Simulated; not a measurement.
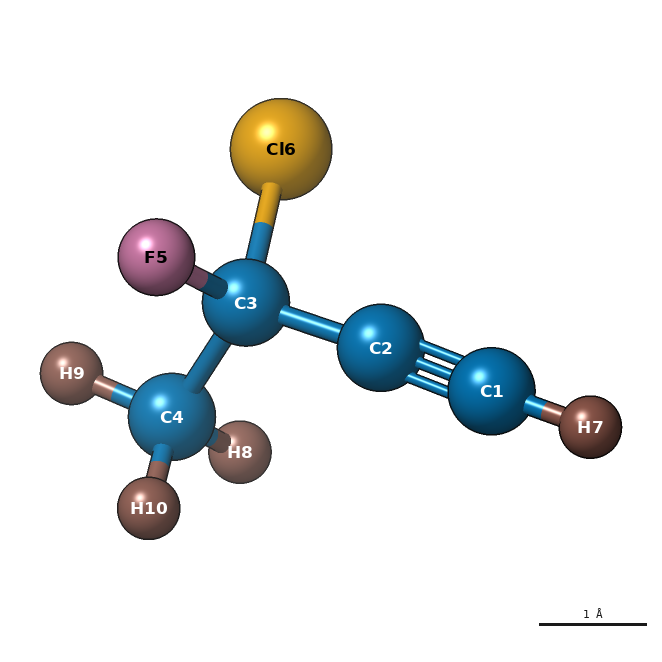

Orthographic view with a scale bar. The geometry was computed by an optimisation with PBE-D4/def2-SVP. No frequency run is at hand to confirm it as a minimum.

Give an XYZ file in the frame of the picture: x to the right, y up, z towards the viewer, origin at the mean of the atomic positions.

```xyz
10
C4H4ClF
C    2.02  -0.27   1.14
C    0.97   0.14   0.66
C   -0.30   0.57   0.08
C   -1.00  -0.51  -0.74
F   -1.15   0.99   1.08
Cl   0.03   2.01  -1.01
H    2.95  -0.61   1.57
H   -0.36  -0.84  -1.57
H   -1.95  -0.10  -1.14
H   -1.22  -1.37  -0.08
```

The calculation behind this (10 atoms in its input) took 8.5 s of wall time on 4 threads of Arm Neoverse V1. The host was shared, and the program was a development build.
